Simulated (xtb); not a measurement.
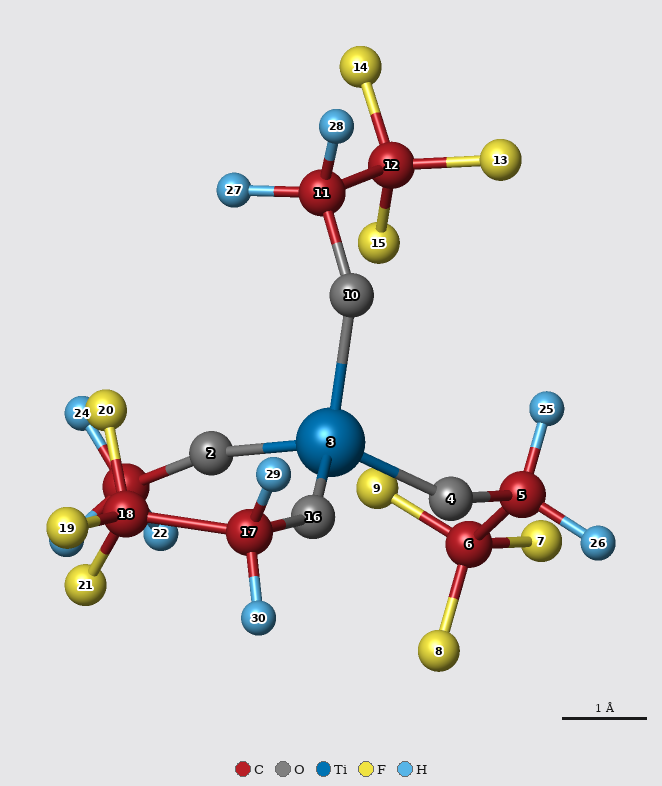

Fig. 1: The structure (ball-and-stick view, seen at a tilt; atoms are numbered from 1 in the order of the input). Sticks mark near contacts. Bond lengths as drawn: C–C 1.52 Å, C–F 1.34 Å, C–H 1.09 to 1.10 Å, C–O 1.37 to 1.39 Å and O–Ti 1.75 to 1.81 Å.

## C7H9F9O4Ti: polarizability calculation

C7H9F9O4Ti, computed with PTB (xtb 6.7.1 later snapshot).

The geometry comes from this level: PBE0-D4/def2-TZVP.

**The program's output**
```
* xtb version 6.7.1
   ID    Z sym.   atoms
    1    6 C      1, 5, 6, 11, 12, 17, 18
    2    8 O      2, 4, 10, 16
    3   22 Ti     3
    4    9 F      7-9, 13-15, 19-21
    5    1 H      22-30

           -------------------------------------------------
          |                Calculation Setup                |
           -------------------------------------------------

          program call               : xtb geom.xyz --ptb --alpha --parallel 1
          coordinate file            : geom.xyz
          omp threads                :                     1

           -------------------------------------------------
          |                      P T B                      |
           -------------------------------------------------

                              @@@ @

          ...................................................
          :                      SETUP                      :
          :.................................................:
          :  # atomic orbitals                 324          :
          :  # shells                          134          :
          :  # electrons                       136          :
          :  # open shells                       0          :
          :  max. iterations                     2          :
          :  Hamiltonian                       PTB          :
          :  PC potential                    false          :
          :  electronic temp.          300.0000000     K    :
          :  -> integral cutoff          0.2500000E+02      :
          :  verbosity level                     2          :
          ...................................................

          --- Calculation progress: ---
              1st iteration...
              2nd iteration...
          --- Two-step SCF done. ---

           -------------------------------------------------
          |                Property Printout                |
           -------------------------------------------------

    * Orbital Energies and Occupations

         #    Occupation            Energy/Eh            Energy/eV
      -------------------------------------------------------------
         1        2.0000           -2.5653425             -69.8065
       ...           ...                  ...                  ...
        56        2.0000           -0.5361592             -14.5896
        57        2.0000           -0.5335540             -14.5187
        58        2.0000           -0.5309775             -14.4486
        59        2.0000           -0.5235290             -14.2460
        60        2.0000           -0.5216337             -14.1944
        61        2.0000           -0.4568855             -12.4325
        62        2.0000           -0.4546726             -12.3723
        63        2.0000           -0.4497101             -12.2372
        64        2.0000           -0.4355980             -11.8532
        65        2.0000           -0.4346399             -11.8272
        66        2.0000           -0.4251406             -11.5687
        67        2.0000           -0.4225162             -11.4973
        68        2.0000           -0.4180901             -11.3768 (HOMO)
        69                          0.0852861               2.3208 (LUMO)
        70                          0.1201686               3.2700
        71                          0.1460886               3.9753
        72                          0.1568482               4.2681
        73                          0.1741454               4.7387
        74                          0.1861808               5.0662
        75                          0.1886203               5.1326
        76                          0.1895563               5.1581
        77                          0.1914436               5.2094
        78                          0.1991577               5.4194
        79                          0.2035115               5.5378
       ...                                ...                  ...
       324                        416.1683766           11324.5179
      -------------------------------------------------------------
                  HL-Gap            0.5033761 Eh           13.6976 eV
             Fermi-level            0.0000000 Eh            0.0000 eV

    * Atomic partial charges (q)     Shell populations (p)
    ----------------------------------------------------------------------------------------------------------
      #  sym   q                     1          2          3          4          5          6          7
    ----------------------------------------------------------------------------------------------------------
      1  C    -0.07210               0.53602    0.26711    2.14035    0.78947    0.33915
      2  O    -0.21915               1.06163    0.35081    3.50740    1.20041    0.09890
      3  Ti    0.78047               0.91528    0.96956    0.22526    5.59315    0.78210    1.53478    1.19939
      4  O    -0.21361               1.06205    0.35857    3.48181    1.21946    0.09172
      5  C    -0.04889               0.53204    0.25330    2.13786    0.71604    0.40964
      6  C     0.09650               0.49482    0.19095    1.84972    0.55577    0.81225
      7  F    -0.06443               1.27835    0.44486    3.95735    1.32304    0.06083
      8  F    -0.05793               1.27510    0.44549    3.95080    1.32548    0.06106
      9  F    -0.05905               1.27410    0.44587    3.95483    1.32367    0.06058
     10  O    -0.21648               1.07045    0.36272    3.47068    1.22069    0.09194
     11  C    -0.05648               0.53403    0.25403    2.14165    0.71662    0.41015
     12  C     0.09539               0.49490    0.19126    1.85024    0.55612    0.81209
     13  F    -0.05527               1.27463    0.44500    3.95011    1.32454    0.06098
     14  F    -0.06286               1.27808    0.44432    3.95748    1.32193    0.06104
     15  F    -0.06071               1.27547    0.44604    3.95451    1.32448    0.06021
     16  O    -0.21447               1.06194    0.36014    3.47809    1.22351    0.09079
     17  C    -0.05396               0.53239    0.25304    2.13903    0.71623    0.41327
     18  C     0.09333               0.49604    0.19178    1.85032    0.55674    0.81180
     19  F    -0.06274               1.27814    0.44418    3.95741    1.32192    0.06109
     20  F    -0.06276               1.27654    0.44614    3.95485    1.32483    0.06039
     21  F    -0.05714               1.27417    0.44537    3.95306    1.32366    0.06088
     22  H     0.05568               0.67799    0.13522    0.13110
     23  H     0.05707               0.67803    0.13428    0.13061
     24  H     0.06042               0.67800    0.13142    0.13017
     25  H     0.05947               0.67260    0.13967    0.12827
     26  H     0.07214               0.67159    0.13092    0.12535
     27  H     0.05724               0.67494    0.13947    0.12835
     28  H     0.07206               0.67138    0.13123    0.12533
     29  H     0.06633               0.67252    0.13346    0.12769
     30  H     0.07191               0.67141    0.13094    0.12574
    ----------------------------------------------------------------------------------------------------------
      total:   0.00000

Wiberg/Mayer (AO) data.
largest (>0.10) Wiberg bond orders for each atom

 ---------------------------------------------------------------------------
     #   Z sym  total        # sym  WBO       # sym  WBO       # sym  WBO
 ---------------------------------------------------------------------------
     1   6      3.879 --    24      0.992    23      0.989    22      0.987
                             2      0.922
     2   8      2.455 --     3      1.480     1      0.922
     3  22      5.053 --     2      1.480     4      1.267    16      1.246
                            10      1.231
     4   8      2.335 --     3      1.267     5      1.008
     5   6      3.937 --     4      1.008    26      0.986    25      0.981
                             6      0.923
     6   6      4.130 --     9      1.086     8      1.086     7      1.070
                             5      0.923
     7   9      1.152 --     6      1.070
     8   9      1.163 --     6      1.086
     9   9      1.158 --     6      1.086
    10   8      2.306 --     3      1.231    11      1.010
    11   6      3.944 --    10      1.010    27      0.989    28      0.985
                            12      0.925
    12   6      4.136 --    13      1.089    15      1.086    14      1.073
                            11      0.925
    13   9      1.166 --    12      1.089
    14   9      1.156 --    12      1.073
    15   9      1.154 --    12      1.086
    16   8      2.320 --     3      1.246    17      1.016
    17   6      3.949 --    16      1.016    30      0.984    29      0.982
                            18      0.927
    18   6      4.141 --    21      1.093    20      1.089    19      1.074
                            17      0.927
    19   9      1.156 --    18      1.074
    20   9      1.152 --    18      1.089
    21   9      1.163 --    18      1.093
    22   1      0.978 --     1      0.987
    23   1      0.981 --     1      0.989
    24   1      0.988 --     1      0.992
    25   1      0.974 --     5      0.981
    26   1      0.978 --     5      0.986
    27   1      0.981 --    11      0.989
    28   1      0.977 --    11      0.985
    29   1      0.980 --    17      0.982
    30   1      0.978 --    17      0.984
 ---------------------------------------------------------------------------

Topologies differ in total number of bonds
Writing topology from bond orders to xtbtopo.mol

 --------------------------------------
    Molecular dipole moment (a.u.)
    X        Y        Z
 --------------------------------------
    0.1442   0.1841   0.5522
 --------------------------------------
    Total dipole moment (a.u. / Debye):
    0.5996   1.5242

 --------------------------------------
    Molecular quadrupole tensor: (a.u.)
         X         Y         Z
    X    4.5997
    Y   -8.3002    2.0541
    Z    0.7242    4.7854   -6.6538

 --------------------------------------
    Numerical polarizability tensor: (a.u.)
         X         Y         Z
    X  123.3072    0.2648   -0.2632
    Y    0.2648  123.9537   -1.8450
    Z   -0.2632   -1.8450  131.7659
 --------------------------------------
    Total isotropic dipole polarizability (a.u. / Å³):
  126.3423  18.7220

------------------------------------------------------------------------
------------------------------------------------------------------------
 total:
 *  cpu-time:     0 d,  0 h,  0 min,  0.583 sec
 * ratio c/w:     1.000 speedup
 SCF:
 *  cpu-time:     0 d,  0 h,  0 min,  0.581 sec
 * ratio c/w:     1.000 speedup
```

**Standard error**
```
normal termination of xtb
```

This output came from the following input.

**Input file (geom.xyz)**
```
30
C7H9F9O4Ti
C     -2.613100     0.405200     0.422900
O     -1.236200     0.196500     0.407000
Ti     0.384700    -0.437000     0.259900
O      0.573600    -1.373100    -1.264700
C      0.532000    -1.385600    -2.640300
C     -0.895500    -1.401200    -3.150900
F     -0.901600    -1.440900    -4.488400
F     -1.576800    -2.460900    -2.706800
F     -1.572500    -0.309300    -2.773600
O      1.510900     0.978500     0.255600
C      1.486000     2.334100     0.012600
C      1.460400     2.615700    -1.476700
F      2.540100     2.135600    -2.099800
F      1.408000     3.932300    -1.701200
F      0.389100     2.058000    -2.060500
O      0.790900    -1.529900     1.641000
C      0.867800    -1.685600     3.004300
C     -0.197100    -0.888200     3.731300
F     -0.072900    -1.046200     5.052900
F     -0.098800     0.422200     3.465700
F     -1.432900    -1.267400     3.389100
H     -3.072000    -0.052500    -0.457200
H     -3.044500    -0.032300     1.327200
H     -2.822300     1.478600     0.412900
H      1.022300    -0.507700    -3.076400
H      1.021000    -2.285900    -3.028800
H      0.601600     2.816900     0.446400
H      2.380800     2.817200     0.420300
H      1.837400    -1.350500     3.392700
H      0.729600    -2.736600     3.283300
```

Launch command:
```bash
xtb geom.xyz --ptb --alpha --parallel 1 > geom.out 2> xtb.err
```

**Results in brief**

- outcome: converged
- electrons treated: 136
- HOMO: −11.38 eV
- LUMO: 2.32 eV
- dipole moment: 1.52 D
- hardware: 1 thread of Arm Neoverse V1, 24 GiB of memory available, shared host
- wall time: 0.6 s
- peak memory: 0.076 GiB
